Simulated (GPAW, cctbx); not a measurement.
# Bonding in Fe3Ge as X-rays see it

Question: by how much does bonding change the X-ray structure factors of Fe3Ge, and what does a routine refinement make of it?

The structure was built from the Cu3Au structure type, with a starting volume within about 10 % of a database entry's, and then relaxed; it need not be the stable form. All numbers below are calculated.

## 1. Relax the structure

The density hangs on the geometry, so cell and atoms are relaxed first, with the symmetry held. The cutoff is set higher than for the density because stress converges slowly with plane waves.

Settings: GPAW 26.7.0, PBE, 570 eV, 5×5×5 k-points, Fermi–Dirac width 0.1 eV, spin-polarised, BFGS to 0.03 eV/Å.

```text
cell
1.0
     3.647543819    0.000000000    0.000000000
     0.000000000    3.647543819    0.000000000
     0.000000000    0.000000000    3.647543819
Ge Fe
1 3
Direct
0.000000000 0.000000000 0.000000000
0.000000000 0.500000000 0.500000000
0.500000000 0.000000000 0.500000000
0.500000000 0.500000000 0.000000000
```

```console
$ OMP_NUM_THREADS=1 mpirun -n 4 gpaw python run.py > gpaw.log
```

```text
BFGS:    0      -32.048252        0.028972
cell  3.6475 3.6475 3.6475  90.00 90.00 90.00
volume 48.529 A^3, largest force 0.000 eV/A, largest stress 0.38 GPa
```

The starting cell already met the threshold. After 0 steps the volume has changed by 0.0 % and the energy by 0.000 eV; the largest stress left is 0.38 GPa. It took 16 s on 4 cores of Arm Neoverse N1 (shared host), peak memory 0.7 GiB.

Relaxed structure: Pm-3m (no. 221), a = 3.6475 Å, b = 3.6475 Å, c = 3.6475 Å, α = 90.00°, β = 90.00°, γ = 90.00°.

```csv
atom,mult.,x,y,z
Ge1,1,0,0,0
Fe1,3,0,1/2,1/2
```

## 2. Density and charge transfer

X-rays see the whole electron density, so the PAW density is rebuilt with its core regions. Subtracting spherical free atoms from the same code cancels the cores and leaves the deformation density Δρ, the part due to bonding.

Settings: PBE, 450 eV, 6×6×6 k-points, Fermi–Dirac width 0.1 eV, spin-polarised; primitive cell of 4 atoms.

```console
$ OMP_NUM_THREADS=1 mpirun -n 4 gpaw python run.py > gpaw.log
```

```text
|iter:   1|       0s |  -31.596901 | +0.40 |       |  +9.0170|
|iter:   2|       1s |  -31.594153 | -1.72 | -0.93 |  +8.9180|
|iter:   3|       3s |  -31.844953 | -1.71 | -0.96 |  +7.6187|
...
|iter:   9|       9s |  -31.855803c| -6.13 | -3.34 |  +6.4567|
|iter:  10|      10s |  -31.855790c| -7.14 | -4.00c|  +6.4578|
|iter:  11|      11s |  -31.855787c| -7.90c| -4.85c|  +6.4578|
```

```text
grid (36, 36, 36)  electrons 110.000  moved by bonding 0.672 e
deformation density beyond 0.5 A of the nuclei: max 0.229, min -0.254 e/A^3
atom        x       y       z   Voronoi charge  moment
Ge1    0.0000  0.0000  0.0000      0.169      -0.08
Fe2    0.0000  0.5000  0.5000     -0.056       2.19
Fe3    0.5000  0.0000  0.5000     -0.056       2.19
Fe4    0.5000  0.5000  0.0000     -0.056       2.19
mean inner potential of superposed free atoms 27.477 V
total magnetic moment 6.458 muB
```

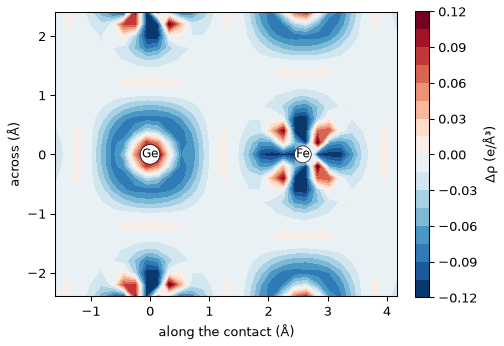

Deformation density in a plane through the shortest contact of the Ge atom at the origin; red gains electrons, blue loses them.

Fe gains most (-0.06 e) and Ge loses most (+0.17 e), which isn't the order of electronegativity: valence and coordination count too, and Voronoi cells cut space at the midplane whatever the atoms' sizes. Such charges fall far short of formal ones, since overlapping free atoms already put density on their neighbours. Along the shortest contact from the Ge atom at the map's origin, Ge–Fe at 2.58 Å, Δρ is 0.00 e/Å³ at the midpoint: little piles up between the atoms. At the midpoints of other shortest contacts it is +0.03 (Fe–Fe, 2.58 Å) e/Å³. Point values carry grid noise of about 0.01 e/Å³. The cell's moment is 6.46 μB; the largest inside an atomic sphere is 2.19 μB. The run needed 11 iterations, 19 s.

## 3. From the density to structure factors

The Fourier components of Δρ, added to those of the free atoms, give the static X-ray structure factors; the Mott–Bethe relation turns them into the Fourier components V of the potential that fast electrons feel.

```text
static structure factors of the conventional cell: F in electrons, V (Mott-Bethe) in volts
   h  k  l      d  |F| table  |F| free   |F| DFT   change   |V| free  |V| DFT  change %
   0  1  0  3.6475     5.721     5.743     5.536   -0.207     0.323    0.583     80.5
   0  1  1  2.5792     5.523     5.605     5.525   -0.080     0.248    0.299     20.4
   1  1  1  2.1059    80.566    80.209    80.132   -0.077    12.479   12.511      0.3
   0  2  0  1.8238    75.699    75.331    75.106   -0.225    10.891   10.962      0.6
   0  2  1  1.6312     5.402     5.401     5.424    0.024     0.151    0.145     -4.0
   1  2  1  1.4891     5.361     5.341     5.341    0.001     0.138    0.138     -0.1
   0  2  2  1.2896    61.911    61.765    61.824    0.059     7.577    7.567     -0.1
   1  2  2  1.2158     5.150     5.110     5.070   -0.040     0.124    0.130      4.5
   0  3  0  1.2158     5.150     5.110     5.058   -0.052     0.124    0.132      5.8
   0  3  1  1.1534     5.060     5.016     5.041    0.025     0.124    0.121     -2.6
   1  3  1  1.0998    54.938    54.886    54.901    0.015     6.296    6.294     -0.0
   2  2  2  1.0529    53.018    52.987    53.040    0.054     5.970    5.965     -0.1
   0  3  2  1.0116     4.751     4.696     4.767    0.071     0.126    0.119     -5.5
   1  3  2  0.9748     4.640     4.581     4.668    0.087     0.127    0.120     -6.1
```

The largest X-ray change is -0.23 e on 020, 0.3 % of |F|. For electrons V goes as (Z − F)/g², so a change of F counts against Z − F, which is small at low angle and wherever the atoms' terms cancel: |V| of 010 moves by +80.5 % (0.32 to 0.58 V) against -3.6 % in |F|. The last three rows still change by up to 0.09 e, so the effect has not died out in this range. The tabulated Hartree–Fock atoms differ from the free DFT atoms by up to 0.37 e, so the choice of reference atom matters too.

## 4. What a spherical-atom refinement makes of it

Routine crystallography fits spherical atoms. To see the bias, intensities are simulated from tabulated atoms plus the DFT change ΔF, so that bonding alone can misfit (3190 reflections of the full sphere, merged to the counts below, to 0.4 Å, 1.5 % proportional noise plus counting noise, assumed isotropic U as listed, Δρ smeared by the mean U) and refined with cctbx over different ranges.

| range | data | R1 | GooF | U Ge1 (true 0.0053) | U Fe1 (true 0.0057) | largest shift (Å) | Δρ max, min (e/Å³) |
| --- | --- | --- | --- | --- | --- | --- | --- |
| all data | 113 | 0.0050 | 1.28 | 0.0053 | 0.0057 | 0.0000 | 0.17, -0.43 |
| low resolution, d > 0.84 | 19 | 0.0032 | 1.18 | 0.0047 | 0.0052 | 0.0000 | 0.07, -0.10 |
| high order, d < 0.75 | 90 | 0.0052 | 1.19 | 0.0053 | 0.0057 | 0.0000 | 0.24, -0.31 |
| occupancies free, d > 0.7 | 30 | 0.0042 | 1.38 | 0.0051 | 0.0057 | 0.0000 | 0.09, -0.14 |

With all data GooF is 1.28, so at this noise the bonding hardly shows; the top residual peak, near noise level, lies 0.00 Å from Fe and 2.58 Å from Fe, on the atom. No U is off by more than 3 s.u. at low resolution. Symmetry fixes every coordinate, so the shifts are zero by construction. With Ge1 held at 1 and the scale free, the other occupancies refine to Fe1 1.000(0.002), within three s.u. of full.

## 5. Answer

Bonding moves 0.67 e in the primitive cell of Fe3Ge and changes the structure factors of the conventional cell in the table above by at most 0.23 e (020, 0.3 %), and among reflections above 2 % of the strongest by up to 3.6 % (010). The shortest bond, Ge–Fe, has Δρ = 0.00 e/Å³ at its midpoint. With all data GooF is 1.28, so at this noise the bonding hardly shows. Limits: static density, frozen cores, no spin–orbit coupling; a ferromagnetic start is the only order tried, and the real ground state may be antiferromagnetic or insulating.

[Outputs are excerpts: Python notices, other lines and further rows are left out; steps that failed or that the build refused (PBEsol, TPSS) are not shown.]

[Logs are printed without paths, hosts, clocks, repeated set-up lines and the standing remarks that a program may print on its own settings, such as how far it seeks lower states.]
